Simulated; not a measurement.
```yaml
atoms:
  - { symbol: Al, position_ang: [-0.5746, -0.1943, 0.1766] }
  - { symbol: N, position_ang: [0.9338, -0.4506, -0.7705] }
  - { symbol: O, position_ang: [-0.6622, 0.9288, 1.4645] }
  - { symbol: Si, position_ang: [2.1385, -0.8361, -1.7282] }
  - { symbol: H, position_ang: [0.0774, 1.4768, 1.7497] }
```

Geometry: r2SCAN-D4/def2-SVP.

These are results of an electronic-structure code, isolated molecule in a Gaussian basis; Kohn-Sham density functional theory, functional PBE0, not measurements.

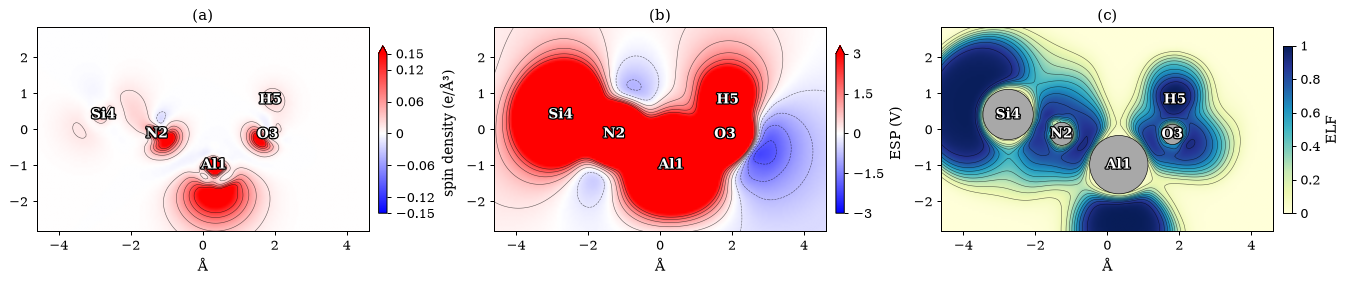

AlHNOSi (SMILES [OH][Al][N]=[Si]) (doublet). (a) spin density (α minus β); (b) molecular electrostatic potential; (c) ELF on the molecular plane. Grey discs cover the atomic cores in the ELF map.

Q: Read the bonding off the picture.

A: The section cuts through Al, N, O, Si and H sites. Si–N (1.59 Å): the ELF peaks at about 0.90 between the atoms: a polar covalent bond. Al–O (1.71 Å): the ELF peaks at about 0.85 in the valence shell of O, 0.6 Å from its nucleus, and is about 0.45 at the midpoint. Al–N (1.80 Å): the ELF peaks at about 0.90 in the valence shell of N, 0.7 Å from its nucleus, and is about 0.65 at the midpoint. O–H (0.96 Å): the ELF climbs to about 1 towards the hydrogen, as it does in any bond to H (an ordinary covalent bond to hydrogen). The ELF also peaks beside O3 and Si4, away from the bonds: non-bonding electrons, paired or unpaired. The unpaired spin (1 electron) lies mostly on Al1 (about 0.9), in electrons by Hirshfeld's partition. Outside the dense part of the molecule the potential is most negative (−2.2 V) near O3.

The run behind this (5 atoms in its input) took 21 s (wall time) on one thread of Intel Xeon at 2.5 GHz (Skylake/Cascade Lake). The command was `dft run input.yaml --threads 1 --pin off --max-ram 2610MiB --events-out events.jsonl --progress --plain --runs-dir runs`. The host was shared, so the time is rough. The program was a development build.
